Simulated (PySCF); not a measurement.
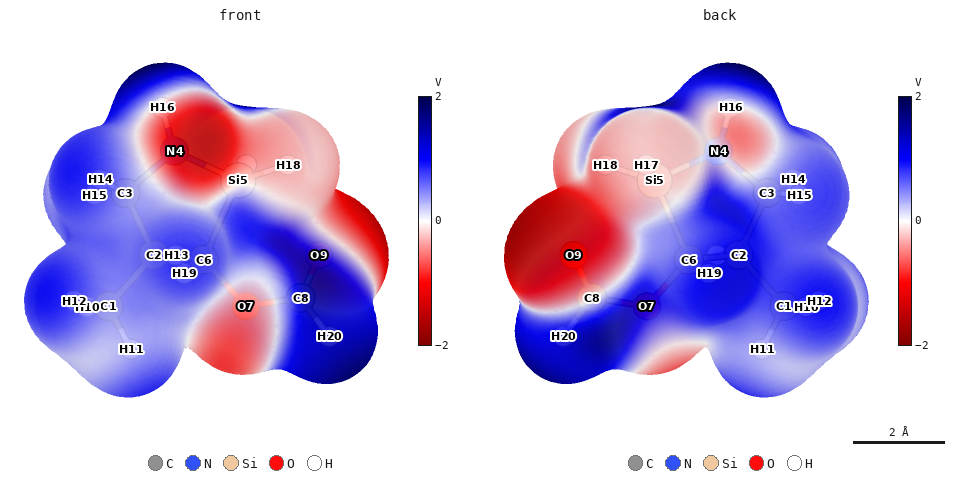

Figure. C5H11NO2Si. The electrostatic potential painted on the density surface at 0.004 e/bohr³, seen from the front and from behind; red is negative and blue positive.

Geometry: GFN2-xTB.

Computed with PySCF, PBE0/pcSseg-1, SCF density, gas phase, non-relativistic.

The calculation's input:

```
{"job": {"kind": "nmr", "xc": "PBE0", "basis": "pcSseg-1"}, "charge": 0, "multiplicity": 1}
C     -1.365965    -1.843101     0.391975
C     -0.735217    -0.467581     0.565618
C     -1.663760     0.669512     0.130287
N     -0.843957     1.856144     0.031493
Si     0.815142     1.611014    -0.375448
C      0.542115    -0.285179    -0.242695
O      1.626899    -1.005631     0.367031
C      2.805991    -0.497471     0.179332
O      3.061768     0.518405    -0.415455
H     -1.616420    -2.016323    -0.653185
H     -0.671065    -2.615130     0.713486
H     -2.275773    -1.925007     0.983009
H     -0.479010    -0.315268     1.618754
H     -2.461455     0.819171     0.864779
H     -2.133003     0.414379    -0.831682
H     -1.355946     2.710009    -0.105642
H      1.182721     1.963757    -1.744836
H      1.571934     2.271953     0.682316
H      0.410753    -0.721829    -1.239356
H      3.579099    -1.131147     0.643245
```

Run with:

```sh
OMP_NUM_THREADS=1 python probes_run.py task.json out
```

**Where is the surface potential most negative and most positive?**

The most negative region (about −1.7 V) lies over O9, the most positive (about +1.9 V) over Si5 and H16. O9 is a likely acceptor of a hydrogen bond.

**What dipole moment does the calculation give?**

Its dipole moment is 2.07 D.

Timing: the PBE0/pcSseg-1 NMR shielding run behind this (20 atoms in its input) took 45 s (wall time) on one thread of Arm Neoverse V2, with a peak memory of 1 GiB. The host was shared with other jobs, which can slow a run.
